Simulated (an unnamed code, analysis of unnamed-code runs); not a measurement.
# BN (P6_3/mmc): the host for defect calculations, part 4 of 4

Aim: the runs on the perfect crystal BN (P6_3/mmc) that a defect calculation needs first.

unnamed code; plane-wave PAW DFT, PBEsol; single point of the host's primitive cell on a dense mesh (the session's first sound run).

So far: Starting point; Primitive cell on a dense mesh; Self-consistent run; Defect free supercell relaxed from its symmetric sites; Defect free supercell relaxed from displaced atoms.

**5. Defect free supercell relaxed from displaced atoms (continued)**

Level of this step: plane-wave PAW DFT, PBEsol; relaxation of the defect-free supercell from random displacements, a test of the host's stability (unnamed code).

The steps of the relaxation:

```csv
step,energy less that of the first step (eV),largest force component (eV/Å)
1,0.0000,7.2055
2,-12.3831,3.3070
3,-16.3048,0.1012
4,-16.3149,0.0031
5,-16.3149,0.0031
```

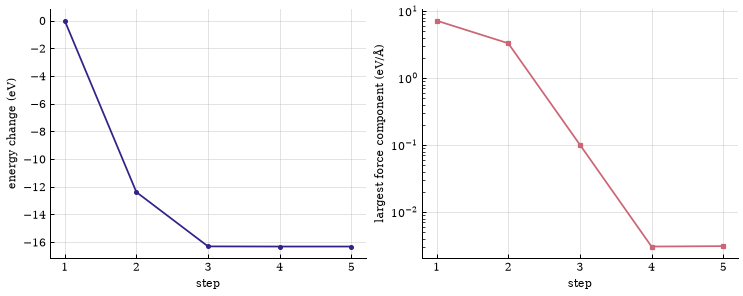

Energy and largest force along the relaxation.

The relaxation ends 127 meV an atom lower than the displaced start, with a largest force component of 0.0031 eV/Å.

**6. What came out**

| Property | Result |
| --- | --- |
| supercell relaxed in its symmetry less the displaced and relaxed one | 0.000 eV |
| energy an atom at the zone centre alone less that on the dense mesh | 0.009 eV |

**Reading.** Step 5: The energy fell by 16.315 eV from the randomly displaced start; against the sites as typed, N67 ends farthest off, by 0.01 Å, once the mean shift is taken out. The displaced cell ends within 0.01 eV of the symmetric one relaxed in its symmetry, so no lower structure shows in this supercell. All at zero temperature.

Wall times in the study that this comes from, which may hold more runs than are used here (unnamed code, PBEsol, BN, cutoff 420 eV), all on 4 threads of Arm Neoverse V1, shared host:

| run | atoms | k-mesh | runs | wall time |
| --- | --- | --- | --- | --- |
| SCF | 4 | 13×13×4 | 1 | 0.49 s |
| SCF | 128 | 1×1×1 | 1 | 6.9 s |
| relaxation of atoms | 128 | 1×1×1 | 2 | 8.2 to 42 s each |

[Logs are printed without paths, hosts, clocks, repeated set-up lines and the standing remarks that a program may print on its own settings, such as how far it seeks lower states.]

[Hosts, paths, dates, database ids (printed as entryN), source tags and the programs' standing remarks are cut or masked in the printed files.]

[Runs of the host that timed out are not shown.]

[For some hosts the program warned that the k-mesh of the response run may be too coarse for force constants and the static dielectric constant; such warnings are not always shown.]
